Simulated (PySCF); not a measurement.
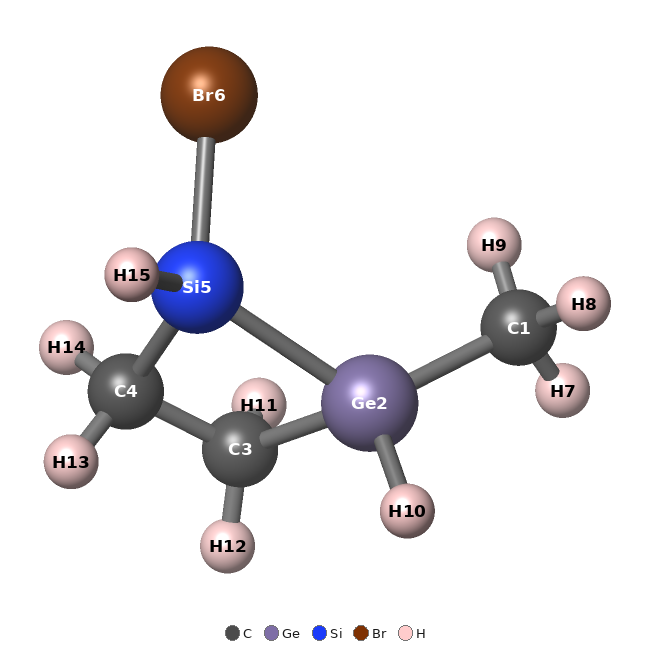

The geometry was computed by an optimisation with GFN2-xTB. No frequency run is at hand to confirm it as a minimum. Method: B3LYP/pcJ-1 (pcSseg-1 on Br) (pcSseg-1 on Ge) indirect spin-spin coupling, non-relativistic, gas phase (PySCF 2.14.0). Isotopes: 13C, 1H, 29Si.

Give the spin–spin coupling constants of these pairs, with the number of bonds between them: C4/Si5, Si5/H15, Si5/H10, Si5/H12.

```csv
pair,bonds apart,J (Hz)
"C4, Si5",1,−41.3
"Si5, H15",1,−230.1
"Si5, H10",2,−16.4
"Si5, H12",3,−26.4
```

The geometry is semi-empirical. Around Br, Ge, Si such bond lengths and angles can be off by a tenth of an ångström or more and by several degrees, and values that hang on the shape move with them.

The PySCF run behind this (15 atoms in its input) took 4.8 min on one thread of Intel Xeon at 2.5 GHz, with a peak memory of 1.3 GiB. The host was shared, so the time is rough.
